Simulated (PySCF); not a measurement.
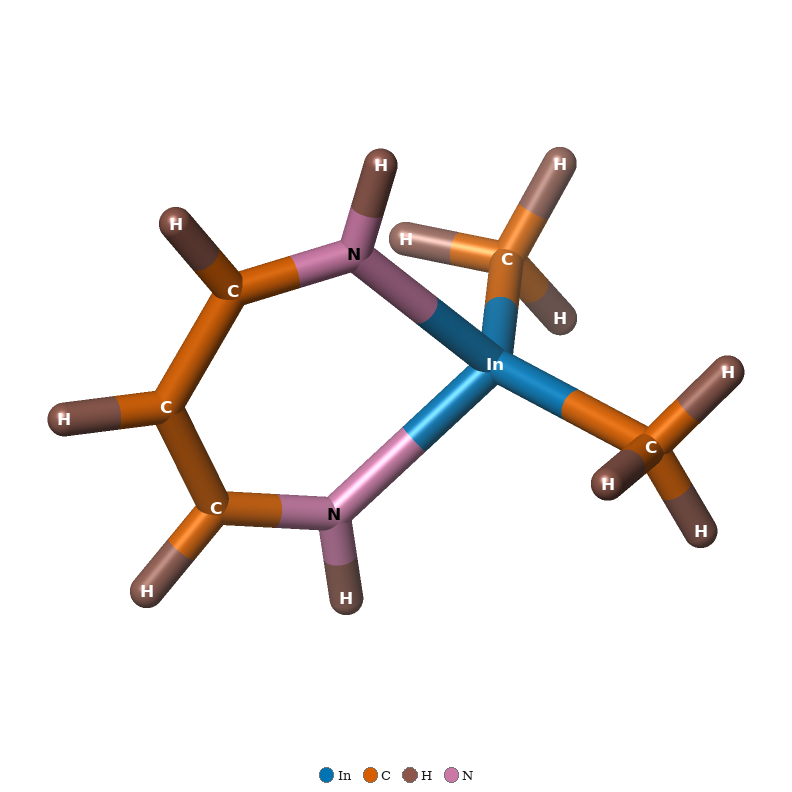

Rendered structure (stick style). Every bond is drawn as one stick, whatever its order.

The geometry was computed by an optimisation with PBE0-D3(BJ)/def2-SVP. No frequency run is at hand to confirm it as a minimum.

Give the formula.

C5H11InN2, 19 atoms: 5 carbon, 11 hydrogen, 1 indium and 2 nitrogen.

How many bonds of each kind are drawn?

9 C–H, 2 C–N, 2 C–In, 2 N–H, 2 C–C, 2 In–N. Sticks follow a distance rule.

Run time: the PBE0-D3(BJ)/def2-SVP geometry optimisation behind this (19 atoms in its input) took 3.7 min (wall time) on one thread of Arm Neoverse V1, with a peak memory of 0.77 GiB. The host was shared, so the time is rough.
